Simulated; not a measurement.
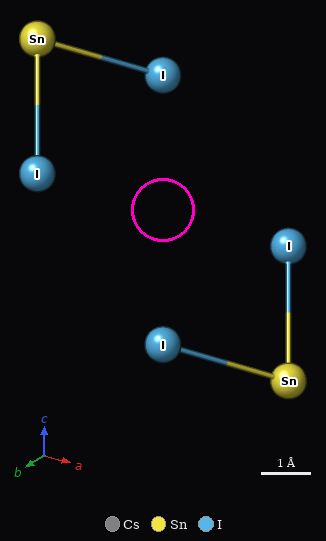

Perfect CsSnI$_{3}$. A ball-and-stick model of the atoms within 4.6 Å of one point, in a slice 4.2 Å thick across the line of sight, seen from a free direction.

Computed with DFT, PBEsol, PAW, plane waves. Settings: plane-wave cutoff 420 eV; k-point mesh 1 × 1 × 1; mesh shifted by (0.25, 0.25, 0.25); no spin polarisation. Fermi-Dirac smearing of 0.01 eV. A uniform background neutralises the charged cell. The axes drawn are those of the host's conventional cell.

An extra magnesium atom is put between the host's atoms (an interstitial) at the ringed place, in charge state +2. The supercell has 40 sites, and the atoms are relaxed at the host's cell.

Question: How do the neighbours respond?

Answer: The Mg atom starts at a place that has, in the undisturbed host, about 2 Cs at 3.07 to 3.09 Å, 4 I at 3.08 Å around it and ends with 4 I at 2.79 Å. Of the host's atoms, a caesium atom moves furthest from its site, by 0.80 Å.

The relaxed defect, seen from the same direction:

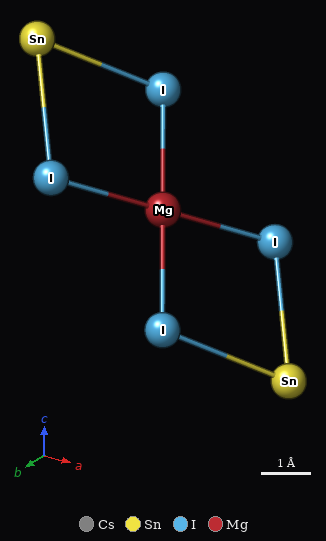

Limits of the set-up: the cell is charged, on a uniform background, and energies carry no finite-size correction.

Time and hardware: the PBEsol relaxation behind this (41 atoms in its input) took 12 s of wall time on one NVIDIA H100 GPU, with 4 threads of AMD EPYC 7R13. Launch command: `dft run in.yaml --threads 4 --pin off --max-ram 61750MiB --runs-dir r --events-out ev --progress --plain --backend cuda --devices 0, --max-vram 37GiB`. The machine was shared with other jobs. The program was a development build.
